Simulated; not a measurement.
**Geometry relaxation, with input and output: SnH$_{3}$O$_{2}$**

The run: geometry relaxation of SnH$_{3}$O$_{2}$, multiplicity 2, SMILES [OH][SnH][OH]. Method and program: B3LYP/def2-SVP, UKS, core potentials def2-SVP.

The geometry comes from this level: PBE0-D4/def2-TZVP. Figures and captions count atoms from 1; the log counts them from 0 in places.

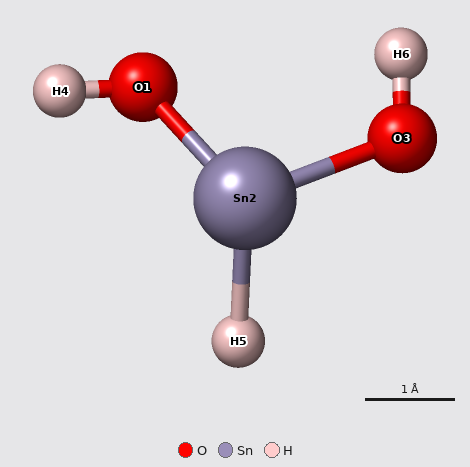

Fig. 1: The input geometry (ball-and-stick view, seen on its broad side; atoms are numbered from 1 in the order of the input). Sticks mark near contacts. Bond lengths as drawn: H–O 0.96 Å, H–Sn 1.75 Å and O–Sn 1.96 to 1.98 Å.

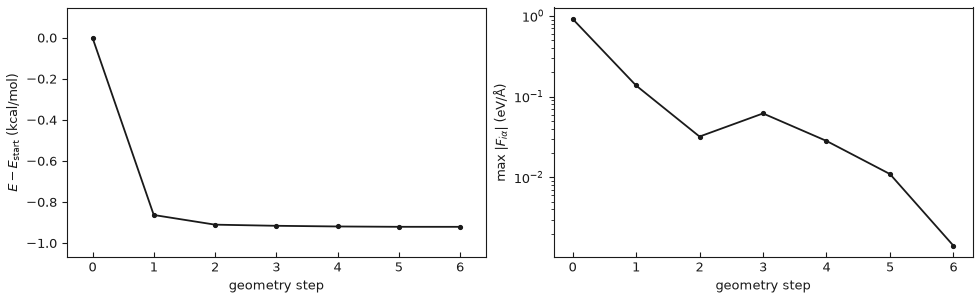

Fig. 2: Progress of the relaxation, step by step (the first geometry is step 0 here and step 1 in the log).

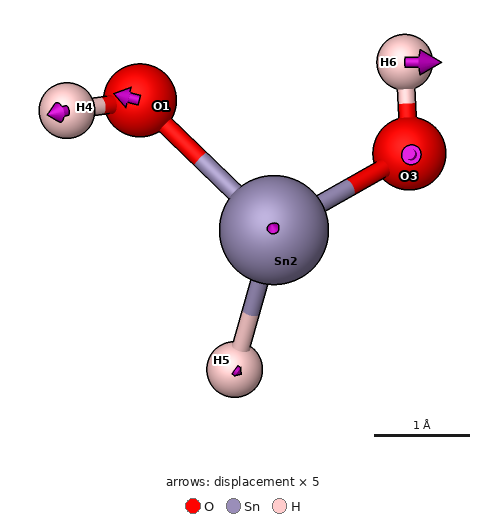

Fig. 3: The starting structure with the displacements as pink arrows, magnified 5 times (ball-and-stick view, seen at a tilt). The two geometries are laid on each other by the best rigid fit. H6 moves most after the best rigid fit: 0.081 Å. By element the largest moves are H 0.081 Å, O 0.059 Å, Sn 0.021 Å. Among the contacts that change: O1–Sn2 1.978 → 2.019 Å, Sn2–O3 1.963 → 2.003 Å, Sn2–H5 1.748 → 1.771 Å, O1–H4 0.960 → 0.968 Å. Among the angles that change: O3–Sn2–H5 104.3° → 102.1°. The energy falls by 0.92 kcal/mol in 6 geometry steps. The largest force component goes from 0.92 to 0.0014 eV/Å. (Atoms are counted from 1 in the order of the input.)

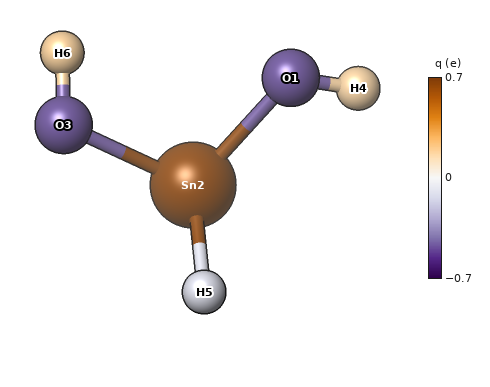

Fig. 4: Mulliken charges, as the colour of each atom (ball-and-stick view, seen on its broad side; atoms are numbered from 1 in the order of the input). By element: O −0.47, Sn +0.67 and H −0.10 to +0.19 e.

The input and output of the run follow.

## Input
```yaml
crystal:
  periodic: [false, false, false]
  atoms:
    - {symbol: O, position_ang: [-1.248300, -0.684700, -0.233400]}
    - {symbol: Sn, position_ang: [0.417000, 0.302500, -0.639600]}
    - {symbol: O, position_ang: [1.413900, -0.038300, 1.016700]}
    - {symbol: H, position_ang: [-1.852000, -0.783400, -0.973600]}
    - {symbol: H, position_ang: [0.128600, 2.026100, -0.624300]}
    - {symbol: H, position_ang: [1.182700, -0.886000, 1.408100]}
basis:
  gaussian: {orbitals: def2-SVP}
magnetization: {spin_polarized: true, initial_magnetization: 1}
hamiltonian: {xc: {name: B3LYP}}
relax: {}
```

Run as:
```bash
dft run input.yaml --threads 1 --pin off --max-ram 3480MiB --events-out events.jsonl --progress --plain --runs-dir runs
```

## Output
```
The last accepted step is kept in runs//last_step.txt (removed where the run ends without a failure and the disk answers)
Functional definition: B3LYP
  name "B3LYP"
  parameter a0 = 0.2
  parameter ax = 0.72
  parameter ac = 0.81
  exchange = (1 - a0 - ax)*slater_x + ax*b88_x + a0*exact_x
  correlation = (1 - ac)*vwn_rpa_c + ac*lyp_c
817 factors; integrals over basis functions are off by at most 3.6e-4 eV
mean field evaluation 1: about -9961.7503 eV, gradient 5.4e1 eV
mean field evaluation 2: about -9899.1420 eV, gradient 1.3e2 eV
mean field evaluation 4: about -9972.0277 eV, gradient 1.1e1 eV
mean field evaluation 8: about -9972.4953 eV, gradient 1.4e-1 eV
mean field evaluation 16: about -9972.4955 eV, gradient 8.0e-5 eV
mean field -9972.49548577 eV, -366.4824495019 hartree, gradient 8.0e-5 eV, S^2 0.754649; 0 other end points of the search recorded, 0 dependent functions left out
the calculation of the forces begins
reference -9972.49570160 eV, -366.4824574335 hartree; 21, 20 occupied and 48, 49 virtual orbitals, 817 factors
relax step   1: F+E_penalty+E_count = -9972.49548577 eV  Δ(F+E_penalty+E_count) = +0.000e0 eV  max|allowed force component| = 9.211e-1 eV/Å  Δτ_max = 0.0000 Å  (28 SCF iters, accepted)
these checks for a lower state are left out or cut short: starts, cluster_reference, orbital_swaps, neighbouring_geometries, increment
817 factors; integrals over basis functions are off by at most 3.4e-4 eV
mean field -9972.53290052 eV, -366.4838244685 hartree, gradient 2.2e-5 eV, S^2 0.755570; 0 other end points of the search recorded, 0 dependent functions left out
the calculation of the forces begins
reference -9972.53311852 eV, -366.4838324800 hartree; 21, 20 occupied and 48, 49 virtual orbitals, 817 factors
relax step   2: F+E_penalty+E_count = -9972.53290052 eV  Δ(F+E_penalty+E_count) = -3.741e-2 eV  max|allowed force component| = 1.375e-1 eV/Å  Δτ_max = 0.0421 Å  (33 SCF iters, accepted)
these checks for a lower state are left out or cut short: starts, cluster_reference, orbital_swaps, neighbouring_geometries, increment
817 factors; integrals over basis functions are off by at most 3.5e-4 eV
mean field -9972.53494212 eV, -366.4838994961 hartree, gradient 2.3e-5 eV, S^2 0.755439; 0 other end points of the search recorded, 0 dependent functions left out
the calculation of the forces begins
reference -9972.53516050 eV, -366.4839075212 hartree; 21, 20 occupied and 48, 49 virtual orbitals, 817 factors
relax step   3: F+E_penalty+E_count = -9972.53494212 eV  Δ(F+E_penalty+E_count) = -2.042e-3 eV  max|allowed force component| = 3.203e-2 eV/Å  Δτ_max = 0.0220 Å  (32 SCF iters, accepted)
these checks for a lower state are left out or cut short: starts, cluster_reference, orbital_swaps, neighbouring_geometries, increment
817 factors; integrals over basis functions are off by at most 3.5e-4 eV
mean field evaluation 32: about -9972.5067 eV, gradient 1.0e0 eV
mean field -9972.53518072 eV, -366.4839082644 hartree, gradient 2.3e-5 eV, S^2 0.755411; 0 other end points of the search recorded, 0 dependent functions left out
the calculation of the forces begins
reference -9972.53539934 eV, -366.4839162983 hartree; 21, 20 occupied and 48, 49 virtual orbitals, 817 factors
relax step   4: F+E_penalty+E_count = -9972.53518072 eV  Δ(F+E_penalty+E_count) = -2.386e-4 eV  max|allowed force component| = 6.197e-2 eV/Å  Δτ_max = 0.0228 Å  (32 SCF iters, accepted)
these checks for a lower state are left out or cut short: starts, cluster_reference, orbital_swaps, neighbouring_geometries, increment
817 factors; integrals over basis functions are off by at most 3.5e-4 eV
mean field -9972.53532419 eV, -366.4839135367 hartree, gradient 2.2e-5 eV, S^2 0.755379; 0 other end points of the search recorded, 0 dependent functions left out
the calculation of the forces begins
reference -9972.53554275 eV, -366.4839215687 hartree; 21, 20 occupied and 48, 49 virtual orbitals, 817 factors
relax step   5: F+E_penalty+E_count = -9972.53532419 eV  Δ(F+E_penalty+E_count) = -1.435e-4 eV  max|allowed force component| = 2.827e-2 eV/Å  Δτ_max = 0.0116 Å  (34 SCF iters, accepted)
these checks for a lower state are left out or cut short: starts, cluster_reference, orbital_swaps, neighbouring_geometries, increment
817 factors; integrals over basis functions are off by at most 3.5e-4 eV
mean field -9972.53539523 eV, -366.4839161475 hartree, gradient 2.3e-5 eV, S^2 0.755396; 0 other end points of the search recorded, 0 dependent functions left out
the calculation of the forces begins
reference -9972.53561377 eV, -366.4839241787 hartree; 21, 20 occupied and 48, 49 virtual orbitals, 817 factors
relax step   6: F+E_penalty+E_count = -9972.53539523 eV  Δ(F+E_penalty+E_count) = -7.104e-5 eV  max|allowed force component| = 1.098e-2 eV/Å  Δτ_max = 0.0051 Å  (27 SCF iters, accepted)
these checks for a lower state are left out or cut short: starts, cluster_reference, orbital_swaps, neighbouring_geometries, increment
817 factors; integrals over basis functions are off by at most 3.5e-4 eV
mean field -9972.53540017 eV, -366.4839163289 hartree, gradient 5.1e-5 eV, S^2 0.755395; 0 other end points of the search recorded, 0 dependent functions left out
the calculation of the forces begins
reference -9972.53561871 eV, -366.4839243601 hartree; 21, 20 occupied and 48, 49 virtual orbitals, 817 factors
relax step   7: F+E_penalty+E_count = -9972.53540017 eV  Δ(F+E_penalty+E_count) = -4.937e-6 eV  max|allowed force component| = 1.421e-3 eV/Å  Δτ_max = 0.0018 Å  (23 SCF iters, accepted)
817 factors; integrals over basis functions are off by at most 3.5e-4 eV
mean field evaluation 64: about -9972.5131 eV, gradient 1.5e-1 eV
mean field -9972.53540017 eV, -366.4839163289 hartree, gradient 5.1e-5 eV, S^2 0.755395; 1 other end points of the search recorded, 0 dependent functions left out
the calculation of the forces begins
reference -9972.53561871 eV, -366.4839243601 hartree; 21, 20 occupied and 48, 49 virtual orbitals, 817 factors
Total energy: -9972.53561871 eV, -366.4839243601 hartree
Atom 0 at    -1.306363    -0.692958    -0.241749 Å, force     0.001039     0.000551     0.001421 eV/Å
Atom 1 at     0.412918     0.284623    -0.649324 Å, force     0.000179    -0.000521    -0.001141 eV/Å
Atom 2 at     1.415265    -0.010700     1.059438 Å, force    -0.000434     0.000505     0.000237 eV/Å
Atom 3 at    -1.886618    -0.783290    -1.011643 Å, force    -0.000945    -0.000274    -0.001144 eV/Å
Atom 4 at     0.144870     2.035179    -0.623545 Å, force    -0.000165     0.000466     0.000229 eV/Å
Atom 5 at     1.261827    -0.896655     1.420723 Å, force     0.000326    -0.000726     0.000397 eV/Å
Dipole moment:    -0.094129    -0.132893    -0.506424 e Å
```

## Trajectory as extended XYZ (Å, eV, eV/Å), 7 frames, from step=1 to step=7
```
6
Properties=species:S:1:pos:R:3:forces:R:3 step=1 energy=-9972.49549
O    -1.2483   -0.6847   -0.2334   -0.4312  -0.3358   0.4355
Sn    0.4170    0.3025   -0.6396    0.2890   0.2451  -0.9211
O     1.4139   -0.0383    1.0167    0.4758   0.1927   0.5594
H    -1.8520   -0.7834   -0.9736   -0.2444  -0.0461  -0.2785
H     0.1286    2.0261   -0.6243   -0.0337   0.2622   0.0386
H     1.1827   -0.8860    1.4081   -0.0556  -0.3180   0.1661
6
Properties=species:S:1:pos:R:3:forces:R:3 step=2 energy=-9972.53290
O    -1.2786   -0.6989   -0.2463   -0.0157  -0.0413   0.1375
Sn    0.4227    0.2933   -0.6636    0.0000   0.1210  -0.0722
O     1.4244   -0.0282    1.0360    0.0663   0.0787   0.0450
H    -1.8891   -0.7970   -0.9881   -0.0399   0.0119  -0.1095
H     0.1456    2.0541   -0.6139    0.0132  -0.0960  -0.0058
H     1.2169   -0.8872    1.4299   -0.0239  -0.0743   0.0050
6
Properties=species:S:1:pos:R:3:forces:R:3 step=3 energy=-9972.53494
O    -1.2906   -0.6957   -0.2428   -0.0155  -0.0105   0.0320
Sn    0.4187    0.2932   -0.6570    0.0016  -0.0092  -0.0012
O     1.4198   -0.0188    1.0496    0.0022  -0.0093   0.0137
H    -1.8879   -0.7921   -0.9982    0.0105   0.0125  -0.0249
H     0.1456    2.0442   -0.6205   -0.0008  -0.0056   0.0024
H     1.2363   -0.8947    1.4228    0.0021   0.0221  -0.0219
6
Properties=species:S:1:pos:R:3:forces:R:3 step=4 energy=-9972.53518
O    -1.3066   -0.6902   -0.2428   -0.0104  -0.0128  -0.0097
Sn    0.4156    0.2814   -0.6517   -0.0082   0.0237   0.0090
O     1.4182   -0.0081    1.0587   -0.0214  -0.0620   0.0058
H    -1.8881   -0.7838   -1.0118    0.0175   0.0042   0.0138
H     0.1437    2.0309   -0.6185    0.0045   0.0050  -0.0140
H     1.2590   -0.8941    1.4201    0.0180   0.0420  -0.0050
6
Properties=species:S:1:pos:R:3:forces:R:3 step=5 energy=-9972.53532
O    -1.3082   -0.6914   -0.2402   -0.0074   0.0021  -0.0095
Sn    0.4114    0.2864   -0.6462    0.0115  -0.0072  -0.0012
O     1.4139   -0.0102    1.0632   -0.0146  -0.0228  -0.0034
H    -1.8852   -0.7855   -1.0125    0.0066   0.0015   0.0109
H     0.1457    2.0374   -0.6279   -0.0018  -0.0019   0.0085
H     1.2644   -0.9004    1.4175    0.0056   0.0283  -0.0052
6
Properties=species:S:1:pos:R:3:forces:R:3 step=6 energy=-9972.53540
O    -1.3058   -0.6921   -0.2412   -0.0035  -0.0016  -0.0011
Sn    0.4132    0.2852   -0.6495    0.0030   0.0013   0.0023
O     1.4148   -0.0107    1.0600   -0.0040  -0.0108  -0.0005
H    -1.8860   -0.7845   -1.0109    0.0013   0.0006   0.0009
H     0.1450    2.0358   -0.6240    0.0002  -0.0005   0.0004
H     1.2608   -0.8975    1.4195    0.0030   0.0110  -0.0021
6
Properties=species:S:1:pos:R:3:forces:R:3 step=7 energy=-9972.53540
O    -1.3064   -0.6930   -0.2417    0.0010   0.0006   0.0014
Sn    0.4129    0.2846   -0.6493    0.0002  -0.0005  -0.0011
O     1.4153   -0.0107    1.0594   -0.0004   0.0005   0.0002
H    -1.8866   -0.7833   -1.0116   -0.0009  -0.0003  -0.0011
H     0.1449    2.0352   -0.6235   -0.0002   0.0005   0.0002
H     1.2618   -0.8967    1.4207    0.0003  -0.0007   0.0004
```

## Key numbers

| quantity | value |
| --- | --- |
| outcome | converged |
| total energy | −366.483924 hartree |
| basis functions | 69 |
| largest force | 0.002 eV/Å |
| ⟨S²⟩ | 0.755 |
| SCF solution under orbital rotations | stable |
| dipole moment | 2.56 D |
| hardware | 1 thread of Arm Neoverse V1, 24 GiB of memory available, shared host |
| wall time | 34 s |
| peak memory | 0.18 GiB |
